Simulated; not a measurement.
# Sb2MoC3: a trial structure relaxed

The task: take a trial cell of Sb2MoC3 to zero force and stress, then test the end with a random kick.

Computed with an electronic-structure code (DFT PBE, scalar-relativistic, plane waves, PAW, unless a step's input says otherwise).

### Step 1. The system as given

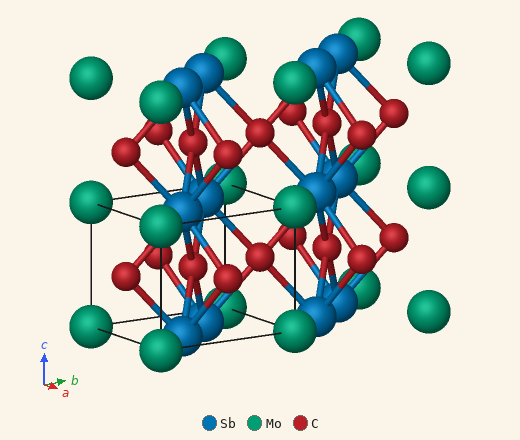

Start, viewed slightly off an axis; antimony blue, molybdenum teal, carbon red. 1×2×2 cells are drawn. Atoms on the faces are drawn again on the opposite ones.

Structure file:

```xyz
6
Lattice="5.8975 0.0000 0.0000 -2.9487 5.1074 0.0000 0.0000 0.0000 3.5625" Properties=species:S:1:pos:R:3 pbc="T T T"
Sb    0.0000    3.4049    0.0000
Sb    2.9487    1.7025    0.0000
Mo    0.0000    0.0000    0.0000
C     2.9487    0.0000    1.7813
C     1.4744    2.5537    1.7813
C    -1.4744    2.5537    1.7813
```

The cell is invented: species swapped into a database cell of ErCo3B2 (P6/mmm, No. 191), with Mo on the Er sites, C on the Co sites and Sb on the B sites. Lengths come from tabulated atomic sizes and are only a guess.

### Step 2. A first look at the guess

File input.yaml:

```yaml
crystal:
  lattice:
    - [5.89748831, 0.0, 0.0]
    - [-2.94874415, 5.10737469, 0.0]
    - [0.0, 0.0, 3.56252682]
  atoms:
    - { symbol: Sb, position: [0.33333333, 0.66666667, 0.0] }
    - { symbol: Sb, position: [0.66666667, 0.33333333, 0.0] }
    - { symbol: Mo, position: [0.0, 0.0, 0.0] }
    - { symbol: C, position: [0.5, 0.0, 0.5] }
    - { symbol: C, position: [0.5, 0.5, 0.5] }
    - { symbol: C, position: [0.0, 0.5, 0.5] }
basis:
  ecutwfc: 420
kpoints:
  mp_grid: { grid: [3, 3, 6] }
hamiltonian:
  xc: pbe
scf:
  occupations: { method: gaussian, width: 0.1 }
  lower_state_search: "off"
output:
  forces: true
  stress: true
  eigenvalues: true
```

Command:

```
$ dft run input.yaml --threads 1 --pin off --max-ram 2048MiB --backend cpu --events-out ev --progress --plain --runs-dir out
```

The program printed, shortened:

```text
[...]
SCF converged after 7 iterations
Free energy (F): -18661.053360 eV
[...]
E sigma→0 (E₀):  -18661.019903 eV
Entropy (-TS):   -0.066914 eV (-11.152 meV/atom)
Fermi energy:    10.201403 eV
[...]
--- Forces (eV/Å), atoms counted from 1 ---
  atom   1  Sb     0.00000000     0.00000000    -0.00000000
  atom   2  Sb    -0.00000000    -0.00000000     0.00000000
  atom   3  Mo    -0.00000000     0.00000000     0.00000000
  atom   4  C      0.00000000    -0.00000000    -0.00000000
  atom   5  C      0.00000000    -0.00000000     0.00000000
  atom   6  C      0.00000000    -0.00000000     0.00000000
[...]
--- Stress (GPa, compression-positive) ---
      -11.017452      -0.000000       0.000000
       -0.000000     -11.017452       0.000000
        0.000000       0.000000     -22.092790
  P = ⅓ Tr σ = -14.7092 GPa (-147.092 kbar)
--- Band table (eV; the first three rows and the last of 12) ---
[...]
```

It took 2.7 s on 1 thread of Arm Neoverse V1, shared host; peak memory 0.36 GiB.

The probe gives pressure -14.7 GPa, largest force 0.00 eV/Å, gap on this mesh none (metal). A guess like this is first relaxed loosely on the coarse mesh.

### Step 3. A loose first relaxation

input.yaml: that of step 2 with these lines changed.

```diff
@@ -25 +25,6 @@
   eigenvalues: true
+relax:
+  adjacent_minimum: "off"
+  f_tol: 0.04
+  max_steps: 70
+  cell: { stress_tol: 0.4 }
```

Command:

```
$ dft run input.yaml --threads 1 --pin off --max-ram 2048MiB --backend cpu --events-out ev --progress --plain --runs-dir out
```

The program printed:

```text
Warning: RAYON_NUM_THREADS=1 ignored (pool sized by the plan → 1); use --threads N
Engine: dft, aarch64-unknown-linux-gnu
Pseudopotentials: kind: paw
Pseudopotential: Sb, paw, valence charge 15, recommended cutoff 420 eV (normal), Sb.paw
Pseudopotential: Mo, paw, valence charge 14, recommended cutoff 420 eV (normal), Mo.paw
Pseudopotential: C, paw, valence charge 4, recommended cutoff 420 eV (normal), C.paw
Functional definition: PBE
  parameter kappa = 0.804
  parameter beta = 0.06672455060314922
  exchange = pbe_x(kappa = kappa, mu = beta*pi^2/3)
  correlation = pbe_c(beta = beta)
Crystal: 6 atoms, lattice volume = 107.306 Å³
Basis set: ecut = 420 eV, 2111 PW (Γ), exchange–correlation on 80×80×48 points (8 copies of the dense FFT grid, shifted against one another)
Bands: 34, of which v1, the nominal top of the filled ones, is band 28 counted from 1 (27 counted from 0)
Symmetry: 24 space group operations
Space group: P6/mmm (ITA 191), of the structure as read, at distance tolerance 4.8e-5 Å
k-points: 12 of 54
Non-local potential: Sb, projectors of the file, l = 0: 2, l = 1: 2, l = 2: 2, l = 3: 2
Non-local potential: Mo, projectors of the file, l = 0: 3, l = 1: 2, l = 2: 2, l = 3: 1
Non-local potential: C, projectors of the file, l = 0: 2, l = 1: 2, l = 2: 1
PAW form: soft (Blöchl's): semilocal exchange-correlation on the pseudo side does not see the compensation charge
PAW one-centre angular grid: Sb, 590 points (default); XC on 64 Gauss nodes
PAW one-centre angular grid: Mo, 590 points (default); XC on 64 Gauss nodes
PAW one-centre angular grid: C, 110 points (default); XC on 64 Gauss nodes
Initial density: superposition of atomic densities (neutral atoms: chi_scale 0, normalization atom), corrected by the library's trained network
Initial wavefunctions: pseudopotential atomic-orbital guess
Functional: x = pbe(κ = 0.804, μ = 0.2195149727645171), c = pbe(β = 0.06672455060314922)
SCF iter   1: F=—  HF=-18661.056344 eV  |F-HF|=—  |Δ(HF+E_count)|=         —  Δρ=8.06e-3  dr2=7.52e-2  ethr=1.77e-3  ⟨swp⟩=5.8  Hψ=1593  notcnv=0
preconditioner: auto → Kerker (q_TF=auto, 2.448 Å⁻¹)  [metal: Δε(μ)=0.029 eV  Ē_g=5.790 eV  σ=0.100 eV  W_gap=0.16  n_scr=26 (ndim 8)  ℏωp=19.0 eV  f_vac=0.000  D(μ)=12.42/eV (n_scr^D=166)]
SCF iter   2: F=—  HF=-18661.052602 eV  |F-HF|=—  |Δ(HF+E_count)|=   3.74e-3  Δρ=2.45e-3  dr2=6.65e-3  ethr=1.34e-4  ⟨swp⟩=1.2  Hψ=508  notcnv=0
SCF iter   3: F=—  HF=-18661.053091 eV  |F-HF|=—  |Δ(HF+E_count)|=   4.89e-4  Δρ=1.24e-3  dr2=1.40e-3  ethr=1.19e-5  ⟨swp⟩=1.3  Hψ=414  notcnv=0
SCF iter   4: F=—  HF=-18661.053323 eV  |F-HF|=—  |Δ(HF+E_count)|=   2.31e-4  Δρ=2.53e-4  dr2=7.49e-5  ethr=2.50e-6  ⟨swp⟩=1.4  Hψ=422  notcnv=0
SCF iter   5: F=—  HF=-18661.053359 eV  |F-HF|=—  |Δ(HF+E_count)|=   3.65e-5  Δρ=5.10e-5  dr2=3.64e-6  ethr=1.34e-7  ⟨swp⟩=2.0  Hψ=540  notcnv=0
SCF iter   6: F=—  HF=-18661.053360 eV  |F-HF|=—  |Δ(HF+E_count)|=   1.08e-6  Δρ=1.37e-5  dr2=2.63e-7  ethr=6.50e-9  ⟨swp⟩=2.2  Hψ=569  notcnv=0
SCF iter   7: F=-18661.053360 eV  HF=-18661.053360 eV  |F-HF|=1.49e-9  |Δ(HF+E_count)|=   4.38e-8  Δρ=2.62e-6  dr2=9.38e-9  ethr=1.79e-10  ⟨swp⟩=5.3  Hψ=1412  notcnv=0
SCF 1 converged in 7 iterations: F = -18661.053360 eV  dr2 = 9.38e-9
relax step   1: F+E_penalty+E_count = -18661.05336017 eV  Δ(F+E_penalty+E_count) = +0.000e0 eV  max|allowed force component| = 6.023e-18 eV/Å  Δτ_max = 0.0000 Å  P = -14.709 GPa  Ω = 107.306 Å³  (7 SCF iters, dr2 threshold 1.00e-7 eV, accepted)
Crystal: 6 atoms, lattice volume = 97.235 Å³
Basis set: ecut = 420 eV, 1907 PW (Γ), exchange–correlation on 80×80×48 points (8 copies of the dense FFT grid, shifted against one another)
Initial density: handed on by an earlier stage of this run
Initial wavefunctions: those handed on with the density
SCF iter   1: F=—  HF=-18662.181868 eV  |F-HF|=—  |Δ(HF+E_count)|=         —  Δρ=3.51e-2  dr2=3.17e0  ethr=3.10e-3  ⟨swp⟩=7.1  Hψ=1554  notcnv=0
preconditioner: auto → Kerker (q_TF=auto, 2.489 Å⁻¹)  [metal: Δε(μ)=0.014 eV  Ē_g=6.253 eV  σ=0.100 eV  W_gap=0.08  n_scr=26 (ndim 8)  ℏωp=19.9 eV  f_vac=0.000  D(μ)=12.47/eV (n_scr^D=178)]
SCF iter   2: F=—  HF=-18662.030220 eV  |F-HF|=—  |Δ(HF+E_count)|=   1.52e-1  Δρ=1.79e-2  dr2=8.66e-1  ethr=3.10e-3  ⟨swp⟩=1.0  Hψ=504  notcnv=0
SCF iter   3: F=—  HF=-18661.976585 eV  |F-HF|=—  |Δ(HF+E_count)|=   5.36e-2  Δρ=3.06e-3  dr2=4.37e-3  ethr=1.55e-3  ⟨swp⟩=1.7  Hψ=420  notcnv=0  defer=1
SCF iter   4: F=—  HF=-18661.976818 eV  |F-HF|=—  |Δ(HF+E_count)|=   2.33e-4  Δρ=1.18e-3  dr2=1.00e-3  ethr=7.81e-6  ⟨swp⟩=2.0  Hψ=733  notcnv=0  defer=5
SCF iter   5: F=—  HF=-18661.976810 eV  |F-HF|=—  |Δ(HF+E_count)|=   8.07e-6  Δρ=4.21e-4  dr2=3.38e-4  ethr=1.79e-6  ⟨swp⟩=1.3  Hψ=406  notcnv=0  defer=5
SCF iter   6: F=—  HF=-18661.976801 eV  |F-HF|=—  |Δ(HF+E_count)|=   9.75e-6  Δρ=7.71e-5  dr2=7.28e-6  ethr=6.03e-7  ⟨swp⟩=1.8  Hψ=418  notcnv=0  defer=6
SCF iter   7: F=—  HF=-18661.976801 eV  |F-HF|=—  |Δ(HF+E_count)|=   1.30e-7  Δρ=3.31e-5  dr2=3.14e-6  ethr=1.07e-9  ⟨swp⟩=8.0  Hψ=1942  notcnv=0
SCF iter   8: F=-18661.976801 eV  HF=-18661.976801 eV  |F-HF|=7.27e-8  |Δ(HF+E_count)|=   1.36e-7  Δρ=7.14e-6  dr2=1.03e-7  ethr=1.07e-9  ⟨swp⟩=2.8  Hψ=1243  notcnv=0
SCF 2 converged in 8 iterations: F = -18661.976801 eV  dr2 = 1.03e-7
relax step   2: F+E_penalty+E_count = -18661.97680052 eV  Δ(F+E_penalty+E_count) = -9.234e-1 eV  max|allowed force component| = 1.253e-17 eV/Å  Δτ_max = 0.0000 Å  P = -9.161 GPa  Ω = 97.235 Å³  energy of the carried Pulay correction = +9.780e-3 eV  (8 SCF iters, dr2 threshold 6.00e-7 eV, accepted)
Crystal: 6 atoms, lattice volume = 91.213 Å³
Basis set: ecut = 420 eV, 1775 PW (Γ), exchange–correlation on 80×80×48 points (8 copies of the dense FFT grid, shifted against one another)
iter 1 solved again at ethr=3.03e-3 eV; its pass at ethr=3.10e-3 eV (dr2=1.70e0 eV) is discarded
SCF iter   1: F=—  HF=-18662.689856 eV  |F-HF|=—  |Δ(HF+E_count)|=         —  Δρ=2.83e-2  dr2=1.70e0  ethr=3.03e-3  ⟨swp⟩=1.0  Hψ=2126  notcnv=0
preconditioner: auto → Kerker (q_TF=auto, 2.515 Å⁻¹)  [metal: Δε(μ)=0.020 eV  Ē_g=6.607 eV  σ=0.100 eV  W_gap=0.11  n_scr=26 (ndim 8)  ℏωp=20.6 eV  f_vac=0.000  D(μ)=8.56/eV (n_scr^D=112)]
SCF iter   2: F=—  HF=-18662.571854 eV  |F-HF|=—  |Δ(HF+E_count)|=   1.18e-1  Δρ=1.42e-2  dr2=4.45e-1  ethr=3.03e-3  ⟨swp⟩=1.0  Hψ=408  notcnv=0
SCF iter   3: F=—  HF=-18662.532587 eV  |F-HF|=—  |Δ(HF+E_count)|=   3.93e-2  Δρ=2.15e-3  dr2=4.68e-3  ethr=7.95e-4  ⟨swp⟩=2.0  Hψ=482  notcnv=0
SCF iter   4: F=—  HF=-18662.533131 eV  |F-HF|=—  |Δ(HF+E_count)|=   5.45e-4  Δρ=9.52e-4  dr2=1.68e-3  ethr=8.35e-6  ⟨swp⟩=2.0  Hψ=608  notcnv=0
SCF iter   5: F=—  HF=-18662.533037 eV  |F-HF|=—  |Δ(HF+E_count)|=   9.42e-5  Δρ=3.50e-4  dr2=2.49e-4  ethr=3.00e-6  ⟨swp⟩=1.2  Hψ=414  notcnv=0
SCF iter   6: F=—  HF=-18662.533018 eV  |F-HF|=—  |Δ(HF+E_count)|=   1.91e-5  Δρ=9.89e-5  dr2=6.97e-6  ethr=4.45e-7  ⟨swp⟩=1.6  Hψ=411  notcnv=0
SCF iter   7: F=—  HF=-18662.533017 eV  |F-HF|=—  |Δ(HF+E_count)|=   6.74e-7  Δρ=2.48e-5  dr2=1.40e-6  ethr=1.07e-9  ⟨swp⟩=6.7  Hψ=1791  notcnv=0
SCF iter   8: F=-18662.533017 eV  HF=-18662.533017 eV  |F-HF|=7.15e-8  |Δ(HF+E_count)|=   3.30e-8  Δρ=6.67e-6  dr2=9.29e-8  ethr=1.07e-9  ⟨swp⟩=4.0  Hψ=1267  notcnv=0
SCF 3 converged in 8 iterations: F = -18662.533017 eV  dr2 = 9.29e-8
relax step   3: F+E_penalty+E_count = -18662.53301732 eV  Δ(F+E_penalty+E_count) = -5.562e-1 eV  max|allowed force component| = 4.819e-17 eV/Å  Δτ_max = 0.0000 Å  P = -4.745 GPa  Ω = 91.213 Å³  energy of the carried Pulay correction = +1.595e-2 eV  (8 SCF iters, dr2 threshold 6.00e-7 eV, accepted)
[... 13 lines left out ...]
relax step   4: F+E_penalty+E_count = -18662.82236002 eV  Δ(F+E_penalty+E_count) = -2.893e-1 eV  max|allowed force component| = 4.356e-17 eV/Å  Δτ_max = 0.0000 Å  P = +1.031 GPa  Ω = 87.530 Å³  energy of the carried Pulay correction = +1.976e-2 eV  (8 SCF iters, dr2 threshold 6.00e-7 eV, accepted)
[... 11 lines left out ...]
relax step   5: F+E_penalty+E_count = -18662.83883118 eV  Δ(F+E_penalty+E_count) = -1.647e-2 eV  max|allowed force component| = 1.465e-17 eV/Å  Δτ_max = 0.0000 Å  P = +1.514 GPa  Ω = 87.601 Å³  energy of the carried Pulay correction = +1.958e-2 eV  (6 SCF iters, dr2 threshold 6.00e-7 eV, accepted)
[... 10 lines left out ...]
relax step   6: F+E_penalty+E_count = -18662.84219041 eV  Δ(F+E_penalty+E_count) = -3.359e-3 eV  max|allowed force component| = 1.773e-17 eV/Å  Δτ_max = 0.0000 Å  P = +0.356 GPa  Ω = 88.319 Å³  energy of the carried Pulay correction = +1.876e-2 eV  (6 SCF iters, dr2 threshold 6.00e-7 eV, accepted)
Initial wavefunctions: pseudopotential atomic-orbital guess (no wavefunctions were taken with the density)
iter 1 solved again at ethr=4.57e-7 eV; its pass at ethr=3.10e-3 eV (dr2=2.56e-4 eV) is discarded
SCF iter   1: F=—  HF=-18662.830691 eV  |F-HF|=—  |Δ(HF+E_count)|=         —  Δρ=3.77e-4  dr2=3.75e-5  ethr=4.57e-7  ⟨swp⟩=3.0  Hψ=2568  notcnv=0
preconditioner: auto → Kerker (q_TF=auto, 2.529 Å⁻¹)  [metal: Δε(μ)=0.025 eV  Ē_g=6.825 eV  σ=0.100 eV  W_gap=0.14  n_scr=32 (ndim 8)  ℏωp=20.9 eV  f_vac=0.000  D(μ)=6.20/eV (n_scr^D=68)]
SCF iter   2: F=—  HF=-18662.830701 eV  |F-HF|=—  |Δ(HF+E_count)|=   1.05e-5  Δρ=1.98e-4  dr2=7.36e-6  ethr=6.70e-8  ⟨swp⟩=1.0  Hψ=408  notcnv=0
SCF iter   3: F=—  HF=-18662.830710 eV  |F-HF|=—  |Δ(HF+E_count)|=   8.65e-6  Δρ=2.04e-5  dr2=7.40e-8  ethr=1.31e-8  ⟨swp⟩=2.0  Hψ=558  notcnv=0
SCF iter   4: F=—  HF=-18662.830709 eV  |F-HF|=—  |Δ(HF+E_count)|=   4.39e-7  Δρ=4.69e-6  dr2=1.43e-8  ethr=1.32e-10  ⟨swp⟩=2.1  Hψ=738  notcnv=0
iter 5 did not close the SCF: its close was put off for the readings that it lacked (scf_convergence_deferred on its scf_iter line)
SCF iter   5: F=-18662.830709 eV  HF=-18662.830709 eV  |F-HF|=7.28e-12  |Δ(HF+E_count)|=   1.16e-9  Δρ=8.61e-7  dr2=4.77e-10  ethr=2.56e-11  ⟨swp⟩=1.1  Hψ=409  notcnv=0
SCF iter   6: F=-18662.830709 eV  HF=-18662.830709 eV  |F-HF|=3.64e-12  |Δ(HF+E_count)|=  9.46e-11  Δρ=1.54e-7  dr2=2.16e-11  ethr=1.00e-12  ⟨swp⟩=2.2  Hψ=1435  notcnv=0
SCF 7 converged in 6 iterations: F = -18662.830709 eV  dr2 = 2.16e-11
relax step   7: F+E_penalty+E_count = -18662.83070942 eV  Δ(F+E_penalty+E_count) = +1.148e-2 eV  max|allowed force component| = 3.238e-17 eV/Å  Δτ_max = 0.0000 Å  P = +0.266 GPa  Ω = 88.319 Å³  stress off target by 3.09e-1 GPa  SCF on the basis re-selected at this cell (its energy is not comparable with the rows above)  (6 SCF iters)
basis re-selected at this cell: Δ(F+E_penalty+E_count) = +1.148e-2 eV, ΔP = -0.090 GPa vs the last step (what re-selecting the basis moved, of the pressure what is left beyond the Pulay correction that the steps carried, after the strain that the cell walked since its last selection, with what the two solves' SCF thresholds leave and, on support functions, any second-order correction that the steps lacked; it is no measure of the basis error at this ecutwfc). This SCF's stress stands 3.09e-1 GPa from its target on what of the cell is left free (relax.cell.stress_tol is 4.00e-1 GPa) and its largest allowed force component is 3.24e-17 eV/Å (relax.f_tol is 4.00e-2 eV/Å): within both
SCF converged after 6 iterations
Free energy (F): -18662.830709 eV
Harris-Foulkes:  -18662.830709 eV  (|F-HF|=3.64e-12)
Internal energy: -18662.799646 eV  (E = F + TS)
E sigma→0 (E₀):  -18662.815177 eV
Entropy (-TS):   -0.031064 eV (-5.177 meV/atom)
Fermi energy:    13.276087 eV
--- Per-component energies (eV) ---
  E_band       = -333.784206
  E_kinetic    = 1108.037559
  E_local      = -4080.957549  (includes V_loc(G=0)·N_el)
  E_nonlocal   = 962.345289
  E_hartree    = 1716.650804
  E_xc         = -598.609822
  E_vxc        = -592.673879  (∫ρ·V_xc dr)
  E_paw        = -12655.992286  (= ΣΔE_a)
  E_vpaw       = -1163.837095  (= ΣTr[D̂ρ^β])
  E_aug_tail   = 0.000039  (compensation charges beyond the density's cutoff)
  E_ewald      = -5114.273680
  E_smearing   = -0.031064  (= −TS)
  E_closure    = -0.000000  (closes the sum)
  Σ components = -18662.830709   (vs F -18662.830709, Δ=0.00e0)
--- Forces (eV/Å), atoms counted from 1 ---
  atom   1  Sb    -0.00000000     0.00000000    -0.00000000
  atom   2  Sb     0.00000000    -0.00000000     0.00000000
  atom   3  Mo     0.00000000     0.00000000     0.00000000
  atom   4  C      0.00000000     0.00000000     0.00000000
  atom   5  C      0.00000000     0.00000000     0.00000000
  atom   6  C      0.00000000     0.00000000     0.00000000
  max |Σ_I F_I| component: 9.25e-18 eV/Å
--- Stress (GPa, compression-positive) ---
        0.309002       0.000000      -0.000000
        0.000000       0.309002       0.000000
       -0.000000       0.000000       0.179723
  P = ⅓ Tr σ = 0.2659 GPa (2.659 kbar)
--- Band table (eV; the first three rows and the last of 12) ---
  k-point 0: bands = ["-47.9119", "-21.9571", "-21.9571", "-21.7922", "-16.4051", "-16.3807", "-16.2877", "-16.2877", "-16.2502", "-16.2502", "-16.2337", "-16.2337", "-16.2070", "-16.2070", "-2.7700", "1.3337", "1.8221", "1.8221", "7.6292", "7.6292", "10.6021", "10.6629", "12.6246", "12.6246", "12.7541", "12.7541", "13.0316", "13.3986", "13.3986", "13.4386", "13.6283", "14.2703", "14.2703", "18.1017"]
  k-point 1: bands = ["-47.9035", "-21.9478", "-21.9478", "-21.8843", "-16.3470", "-16.3203", "-16.2860", "-16.2860", "-16.2584", "-16.2584", "-16.2475", "-16.2475", "-16.2307", "-16.2307", "-2.3329", "1.7961", "2.2257", "2.2257", "7.8669", "8.0462", "8.0462", "11.2427", "11.2427", "11.5663", "12.5843", "12.5843", "13.2757", "13.2757", "13.3606", "13.5371", "13.8350", "14.0968", "14.0968", "15.2379"]
  k-point 2: bands = ["-47.8868", "-22.0651", "-21.9291", "-21.9291", "-16.3122", "-16.3122", "-16.2787", "-16.2787", "-16.2779", "-16.2779", "-16.2413", "-16.2413", "-16.2302", "-16.1986", "-1.0277", "3.1975", "3.3454", "3.3454", "4.3424", "8.5507", "8.5507", "9.0872", "9.0872", "9.2248", "12.4145", "12.4145", "13.4765", "13.4765", "13.6253", "14.1687", "14.1954", "14.1954", "14.3031", "15.7449"]
  k-point 11: bands = ["-47.8783", "-22.1538", "-21.9198", "-21.9198", "-16.3399", "-16.3196", "-16.3196", "-16.2990", "-16.2925", "-16.2612", "-16.2612", "-16.2221", "-16.1504", "-16.1504", "1.7161", "1.7161", "3.1468", "3.1468", "4.3179", "6.6838", "8.9306", "8.9306", "11.1533", "11.2033", "11.2033", "11.6628", "11.6628", "12.7926", "13.2225", "13.4857", "13.4857", "13.6882", "13.6882", "15.9631"]
--- Relaxed structure (6 steps of the walk, 6 accepted, 1 SCFs on fresh bases) ---
  F+E_penalty+E_count = -18662.83070942 eV   max|allowed force component| = 3.238e-17 eV/Å   (the final SCF, on the basis selected at the relaxed cell)
  cell:  # Å, volume = 88.3191 Å³
    - [5.819767875793557, -2.8487081329310784e-9, 2.9080700709935658e-33]
    - [-2.909883935429725, 5.0400668259901735, -1.5920329826146056e-33]
    - [1.636371750452208e-33, -9.625716179130635e-35, 3.0110137774613386]
  atoms:
    - { symbol: Sb, position: [0.3333333333333333, 0.6666666666666669, -2.0249330278762502e-35] }
    - { symbol: Sb, position: [0.6666666666666666, 0.3333333333333333, -1.6870531251946943e-35] }
    - { symbol: Mo, position: [1.1710413192613337e-35, 1.4746368478755036e-35, -5.607867829228554e-36] }
    - { symbol: C, position: [0.5, -5.1698788275015037e-26, 0.5000000000000001] }
    - { symbol: C, position: [0.5, 0.5000000000000001, 0.5000000000000001] }
    - { symbol: C, position: [-1.3581277521954283e-34, 0.5000000000000001, 0.5000000000000001] }
```

Wall time 21 s (1 thread of Arm Neoverse V1, shared host); peak memory 0.38 GiB.

The steps of the relaxation:

```
step  E - E(step 1) (eV/cell)  largest force component (eV/Å)  pressure (GPa)  volume (Å³)
   1                   0.0000                          0.0000          -14.71       107.31
   2                  -0.9234                          0.0000           -9.16        97.23
   3                  -1.4797                          0.0000           -4.74        91.21
   4                  -1.7690                          0.0000            1.03        87.53
   5                  -1.7855                          0.0000            1.51        87.60
   6                  -1.7888                          0.0000            0.36        88.32
   7                  -1.7773                          0.0000            0.27        88.32
```

Step 1 is the start. Step 7 repeats the geometry before it on a plane-wave basis chosen anew for that cell, so its energy need not be comparable with the rows above.

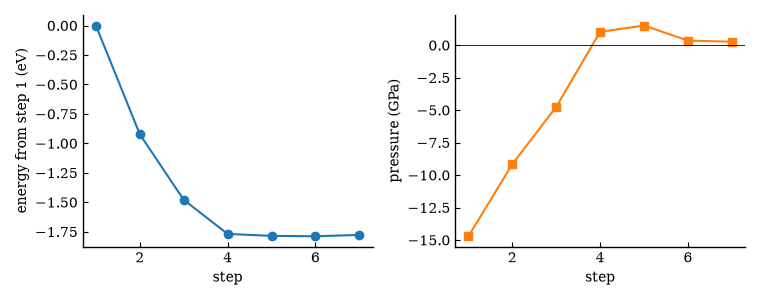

Energy and pressure along the relaxation.

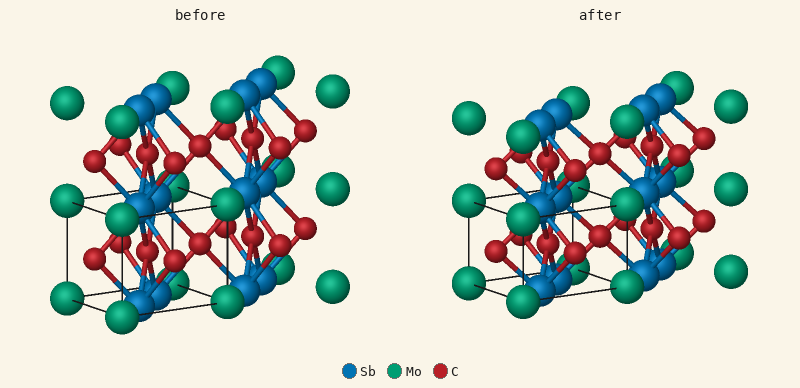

The structure before (left) and after (right) the relaxation, drawn at the same scale.

|  | before | after | change |
| --- | --- | --- | --- |
| a (Å) | 5.897 | 5.820 | -1.3 % |
| b (Å) | 5.897 | 5.820 | -1.3 % |
| c (Å) | 3.563 | 3.011 | -15.5 % |
| volume (Å³/atom) | 17.88 | 14.72 | -17.7 % |
| shortest distance (Å) | 2.464 | 2.256 | -8.4 % |
| space group (0.01 Å) | P6/mmm | P6/mmm | same |

Forces and stress were held to the start's 24 operations: a distortion of lower symmetry was not tested.

(Part 1 of 4 ends here.)
